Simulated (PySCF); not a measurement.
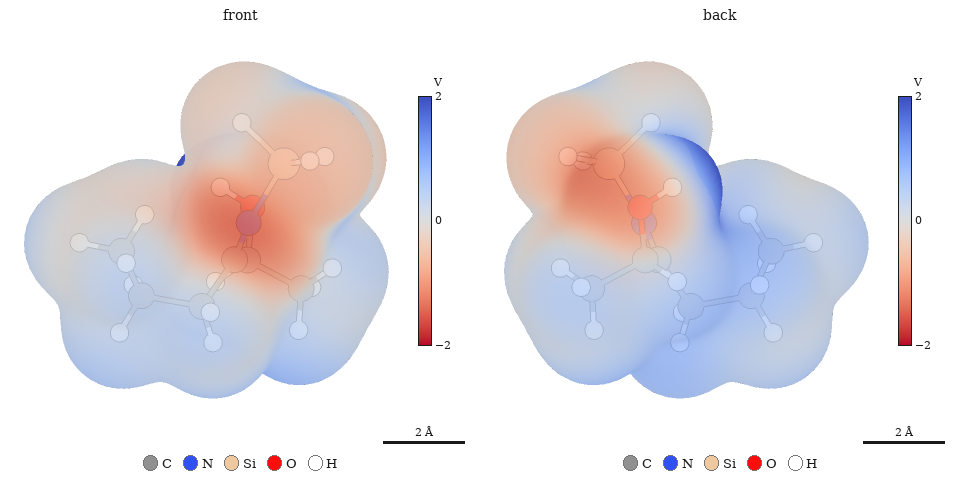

Figure 1: C₆H₁₅NOSi (SMILES CCC/C(=N/[SiH3])[C@H](C)O). The molecular electrostatic potential painted on the density surface at 0.001 e/bohr³, seen from the front and from behind; the colour scale runs from red (negative) to blue (positive).

Geometry: GFN2-xTB.

Computed with PBE0/pcSseg-1, SCF density, gas phase, non-relativistic (PySCF).

```xyz
24

C     2.6992    0.5885    0.6477
C     2.1906   -0.7361    0.0956
C     1.1096   -0.5309   -0.9774
C    -0.1515    0.0186   -0.3710
N    -0.3510    1.2526   -0.3298
Si   -1.5961    2.2699    0.2827
C    -1.1188   -1.0121    0.1994
C    -2.1104   -1.4218   -0.8890
O    -1.8600   -0.4872    1.2765
H     3.4177    0.4187    1.4464
H     1.8759    1.1823    1.0368
H     3.1855    1.1626   -0.1371
H     1.7887   -1.3459    0.9089
H     3.0219   -1.2871   -0.3497
H     0.8952   -1.4857   -1.4614
H     1.4799    0.1751   -1.7207
H    -1.1060    2.6715    1.6064
H    -2.9798    1.8075    0.3810
H    -1.5332    3.3767   -0.6742
H    -0.5507   -1.8978    0.5288
H    -1.5918   -1.8870   -1.7226
H    -2.8324   -2.1212   -0.4759
H    -2.6393   -0.5398   -1.2396
H    -1.2549   -0.1517    1.9458
```

Describe the electrostatic potential map.

The most negative region (about −1.4 V, or −32 kcal/mol for a unit charge) lies over N5, the most positive (about +1.9 V, or +44 kcal/mol for a unit charge) over H24. N5 is a likely acceptor of a hydrogen bond.

How polar is the molecule by this calculation?

Its dipole moment is 2.66 D.

Run time: the PBE0/pcSseg-1 NMR shielding run behind this (24 atoms in its input) needed 2.1 min of wall time on one thread of Arm Neoverse N1, with a peak memory of 1 GiB. The host was shared with other jobs, which can slow a run.
